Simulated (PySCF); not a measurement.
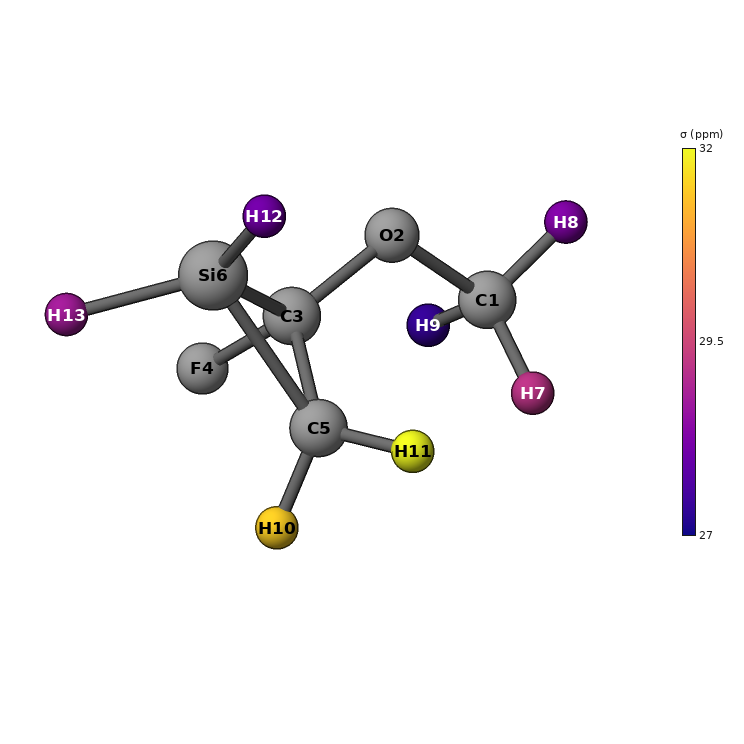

Atoms are coloured by their isotropic NMR shieldings (H only, the others grey). Geometry: a frame of a GFN2-xTB molecular-dynamics simulation, not a minimum. Level of theory: GIAO PBE0/pcSseg-1 NMR shielding, non-relativistic, gas phase (PySCF 2.14.0).

Give the isotropic NMR shieldings of the H atoms atom by atom.

| atom | σ (ppm) |
| --- | --- |
| H7 | 29.19 |
| H8 | 28.31 |
| H9 | 27.38 |
| H10 | 31.50 |
| H11 | 31.98 |
| H12 | 28.13 |
| H13 | 28.79 |

The PBE0/pcSseg-1 NMR shielding run behind this (13 atoms in its input) took 20 s of wall time on one thread (processor not recorded).
